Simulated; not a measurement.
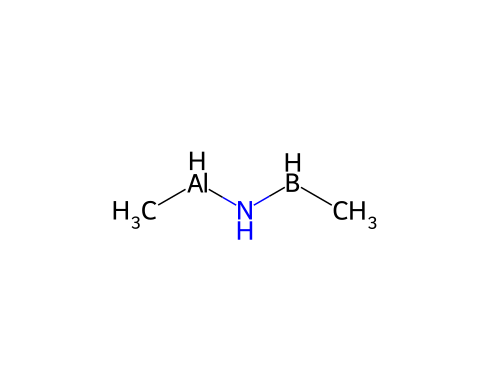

Skeletal drawing of a molecule.

**Transcribe the drawing into SMILES.**

CB[NH][AlH][CH3]

**What is the molecular formula?**

C2H9AlBN.

**An optimisation with PBE0-D4/def2-TZVP gave a structure of which point group?**

Cs. Other conformers may differ.

More results for the same structure follow; atom numbers are the same in all pictures, views and colours differ. The computed structure is the end point of a PBE0-D4/def2-TZVP optimisation.

### Vibrations

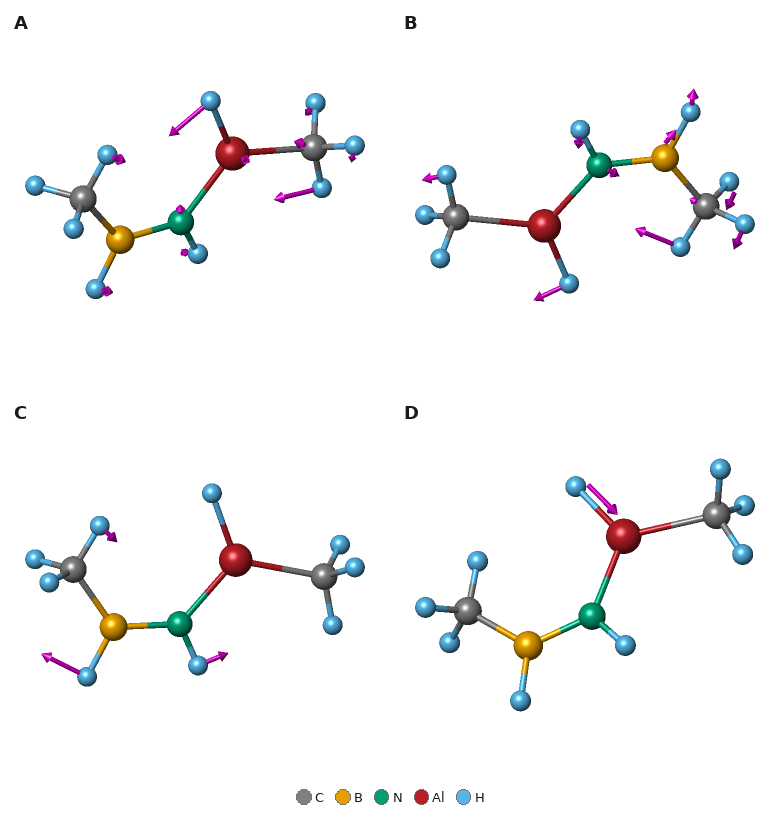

4 normal modes of one molecule or complex, as arrows. Harmonic vibrations computed with RKS PBE0-D4/def2-TZVP at a stationary point of the same level.

**Match the panels to the wavenumbers 429 cm⁻¹, 661 cm⁻¹, 1089 cm⁻¹, 1939 cm⁻¹.**

A: 661 cm⁻¹
B: 429 cm⁻¹, angle bending
C: 1089 cm⁻¹, angle bending
D: 1939 cm⁻¹, Al–H stretching

### Dipole moment

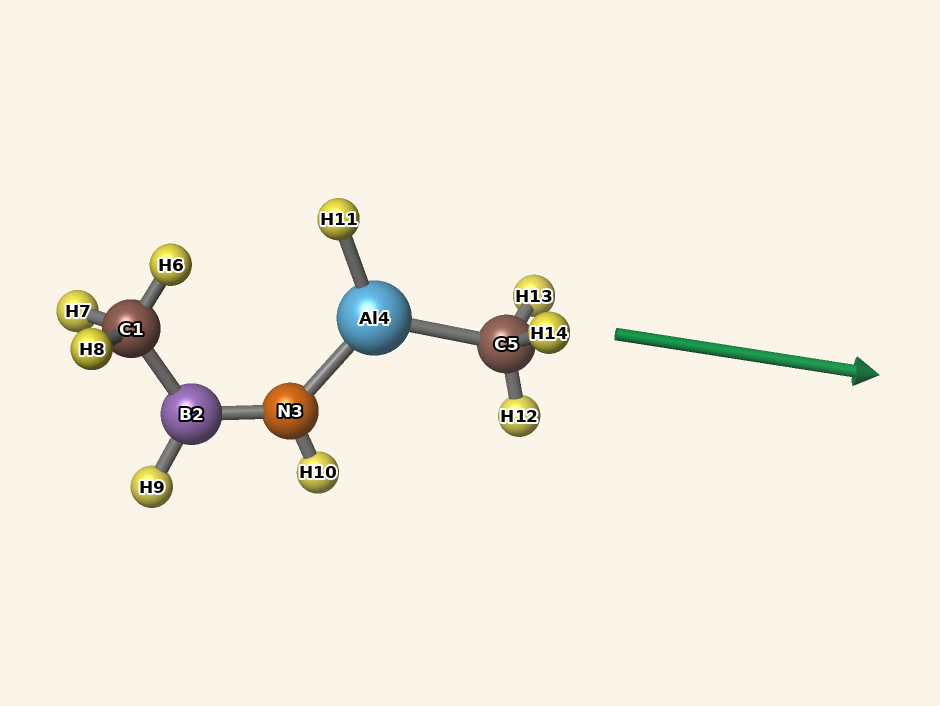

The arrow beside the molecule shows the direction of the dipole moment, from the negative to the positive end (its length means nothing). Properties computed with RKS PBE-D4/def2-TZVPP.

**Estimate the dipole moment.**

1.64 D; it points from the side of H7, H8 to the side of H12, H13, H14 (the outermost atoms at the two ends).

### Charges

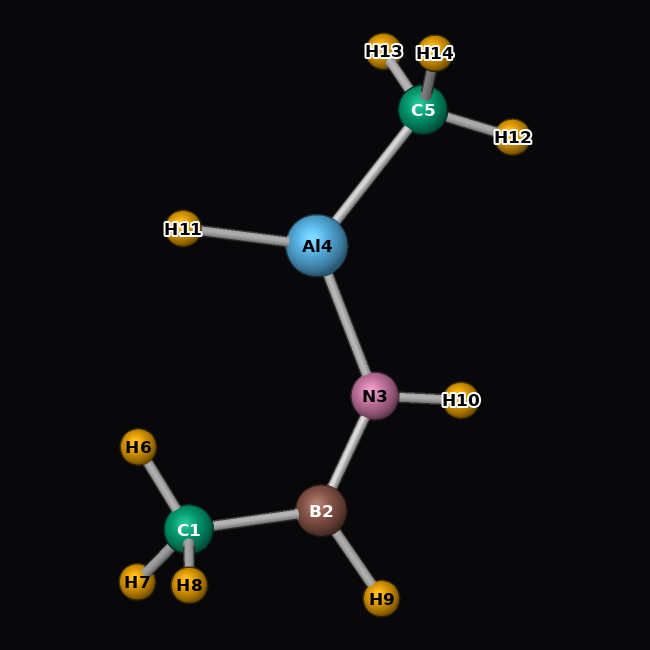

The questions are on Mulliken charges. Level of theory: RKS PBE0-D4/def2-TZVP.

**Which atom carries the highest charge (most positive or least negative)?**

Al4 (0.46 e).

**And the lowest?**

C5 (−0.61 e).

List the Mulliken charges.

```
atom  value (e)
  C1      −0.46
  B2       0.05
  N3      −0.37
 Al4       0.46
  C5      −0.61
  H6       0.13
  H7       0.13
  H8       0.13
  H9      −0.01
 H10       0.23
 H11      −0.10
 H12       0.14
 H13       0.14
 H14       0.14
```

Mulliken values depend strongly on the basis set and can even reverse the polarity of a bond.

Wall times with 14 atoms in the input: PBE-D4/def2-TZVPP single point, 2.7 s on 4 threads of Arm Neoverse V2; PBE0-D4/def2-TZVP relaxation, 24 s on 4 threads of Arm Neoverse V2; PBE0-D4/def2-TZVP vibrational analysis, 1.9 min on 4 threads (processor not recorded). The times give a sense of scale, and aren't a controlled comparison. Some hosts were shared with other jobs. The program was a development build.
